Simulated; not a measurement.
CH6AlF3Si

The calculation's input:

```
crystal:
  periodic: [false, false, false]
  atoms:
    - {symbol: Al, position_ang: [-0.932781, -0.505441, 0.076332]}
    - {symbol: F, position_ang: [-0.136191, -0.779575, 1.525424]}
    - {symbol: F, position_ang: [0.825814, -0.139468, -0.741138]}
    - {symbol: F, position_ang: [-1.291115, -1.892754, -0.751795]}
    - {symbol: Si, position_ang: [2.255591, -0.471504, 0.057527]}
    - {symbol: C, position_ang: [-1.974191, 1.102848, -0.163513]}
    - {symbol: H, position_ang: [2.360977, 0.486908, 1.169248]}
    - {symbol: H, position_ang: [2.219169, -1.887322, 0.453803]}
    - {symbol: H, position_ang: [3.261431, -0.210488, -0.993081]}
    - {symbol: H, position_ang: [-1.484818, 1.974343, 0.279173]}
    - {symbol: H, position_ang: [-2.955682, 1.008199, 0.309975]}
    - {symbol: H, position_ang: [-2.148201, 1.314355, -1.221854]}
basis:
  gaussian: {orbitals: def2-TZVPP}
hamiltonian: {xc: pbe0, dispersion: d4}
output: {orbitals: {seedname: orbitals}}
```

Launched as:

```sh
dft run in.yaml --threads 8 --pin off --events-out ev --progress --plain --max-ram 19148MiB
```

The reactant side of a reaction path; geometry: PBE0-D4/def2-TZVP.

Method: RKS PBE0-D4/def2-TZVPP.

What will maps of the electron density and electron localisation function show?

Si–F (1.67 Å): ρ is about 0.95 e/Å³ halfway; the ELF peaks at about 0.85 in the valence shell of F, 0.6 Å from its nucleus, and is about 0.50 at the midpoint.
Si–H (1.48 Å): ρ at the midpoint is about 0.85 e/Å³; the ELF climbs to about 1 towards the hydrogen, as it does in any bond to H.

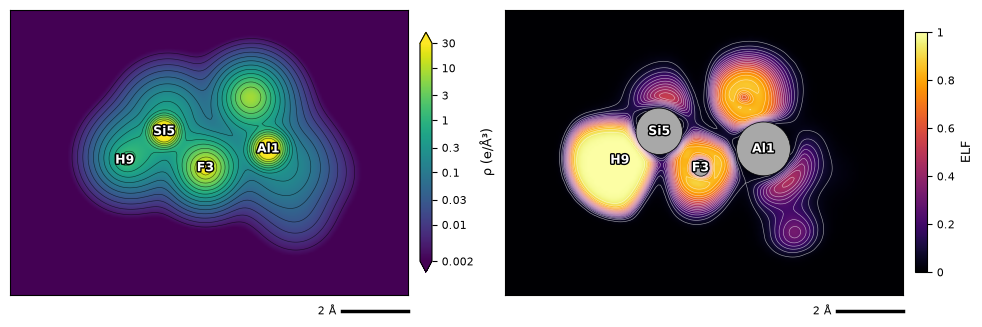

Computed electron density and electron localisation function on the plane of atoms Al1, F3 and Si5, in this order. Grey discs cover the atomic cores in the ELF map. 

Cost: the PBE0-D4/def2-TZVPP run behind this (12 atoms in its input) took 2.7 s (wall time) on 8 threads of Arm Neoverse V1. The host was shared with other jobs. The program was a development build.
